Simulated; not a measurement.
**CH$_{5}$F$_{2}$NSi: density, localisation and related maps**

```xyz
10

F    -0.2592   -2.1954    0.1784
C    -0.8946   -1.0006    0.3393
F    -0.6641   -0.6231    1.6174
N    -0.4080   -0.0051   -0.5094
Si    0.9634    1.0288   -0.1400
H    -1.9740   -1.1947    0.2068
H    -0.7271   -0.0792   -1.4677
H     2.1586    0.2619    0.3190
H     0.6239    2.0486    0.8926
H     1.2640    1.7078   -1.4335
```

All numbers below come from an electronic-structure code, RKS PBE0-D4/def2-SVP.

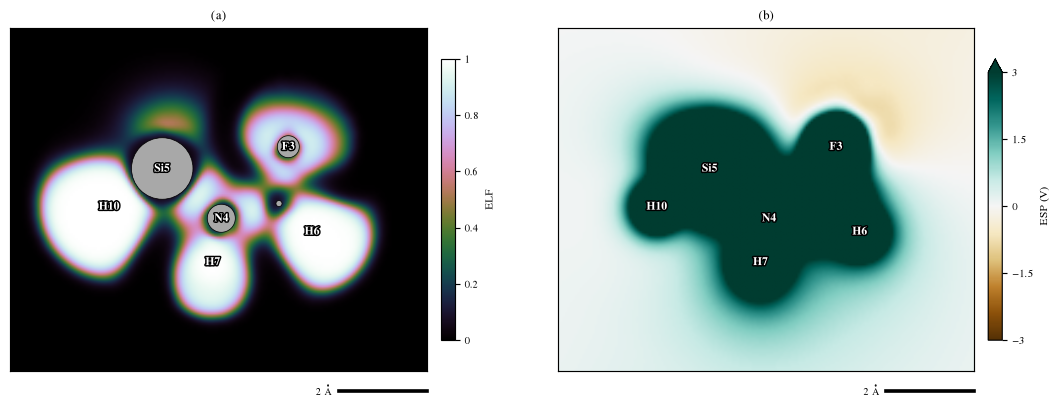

Figure 1. (a) ELF; (b) molecular electrostatic potential on the plane of atoms Si5, N4 and H7. Grey discs cover the atomic cores in the ELF map.

### Read the bonding off the picture.

Atoms in the plane: F, N, Si and H. Si–N (1.76 Å): the ELF peaks at about 0.90 between the atoms; a polar covalent bond. N–H (1.01 Å): the ELF climbs to about 1 towards the hydrogen, as it does in any bond to H: an ordinary covalent bond to hydrogen. Si–H (1.49 Å): the ELF climbs to about 1 towards the hydrogen. The ELF also peaks beside F3, away from the bonds: lone-pair regions. In this plane, outside the dense part of the molecule, the potential is most negative (−0.8 V) near F3.

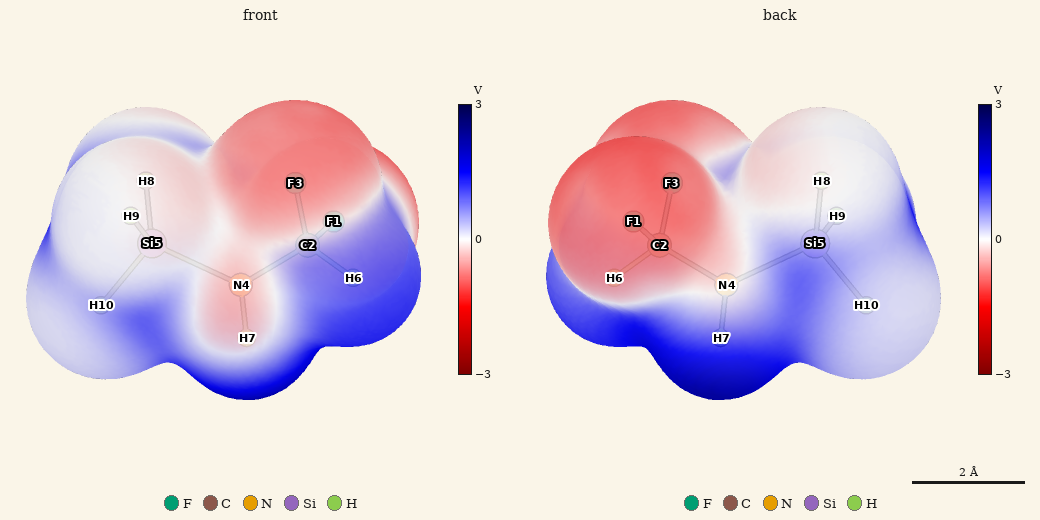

Figure 2. The electrostatic potential painted on the density surface at 0.002 e/bohr³, seen from the front and from behind; red is negative and blue positive.

### Describe the electrostatic potential map.

The most negative region (about −1.0 V, or −23 kcal/mol for a unit charge) lies over F1, the most positive (about +2.2 V, or +51 kcal/mol for a unit charge) over H7.

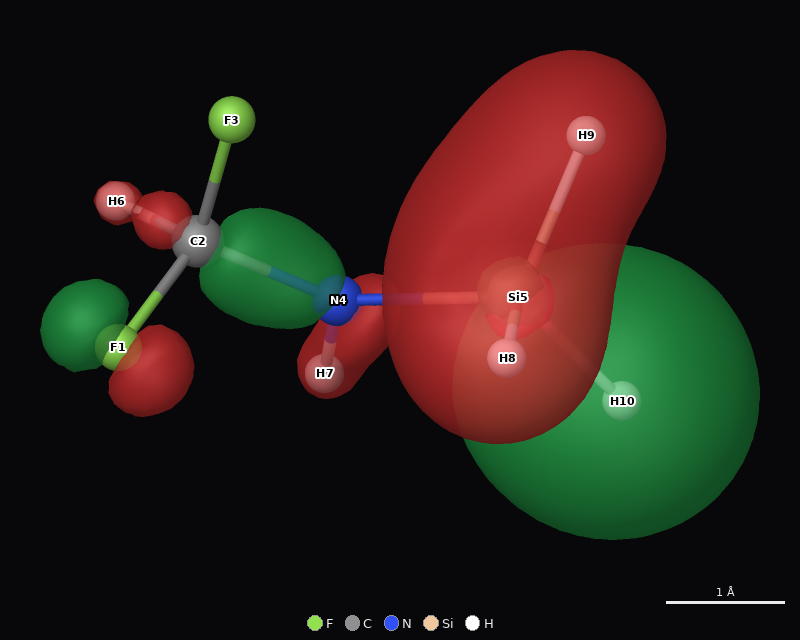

Figure 3. The HOMO−1 at ±0.1 Å⁻³ᐟ² (green and red are the two phases), seen at an oblique angle.

### Where does this orbital lie, and at what energy?

It lies mainly on Si5 (about 40 %), H10 (about 35 %), H8 (about 10 %) and H9 (about 5 %). Its energy is −9.80 eV.

Timing: the PBE0-D4/def2-SVP relaxation behind this (10 atoms in its input) needed 47 s of wall time on 2 threads of Intel Xeon Platinum 8488C (Sapphire Rapids), with a peak memory of 0.22 GiB. Command: `dft run input.yaml --threads 2 --pin off --max-ram 3072MiB --backend cpu --events-out ev --progress --plain --runs-dir out`. The host was shared, so the time is rough. The program was a development build.
